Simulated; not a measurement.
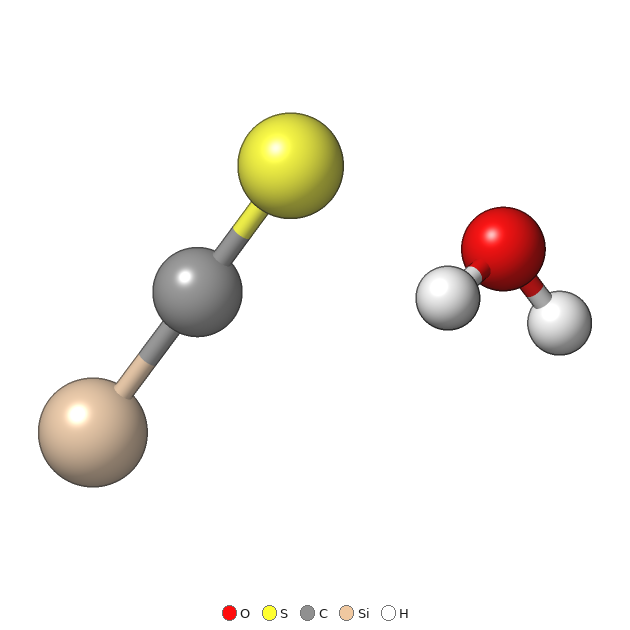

Computed geometry: PBE0-D4/def2-TZVP optimisation. No frequency run is at hand to confirm it as a minimum. Method: RKS PBE0-D4/def2-TZVPP.

> Give the LUMO energy (Kohn–Sham orbital) at this level.

−3.90 eV.

> What is the HOMO energy (Kohn–Sham orbital)?

−5.32 eV.

Time and hardware: the PBE0-D4/def2-TZVPP run behind this (6 atoms in its input) took 8 s of wall time on 2 threads of Arm Neoverse V2. The host was shared, and the program was a development build.
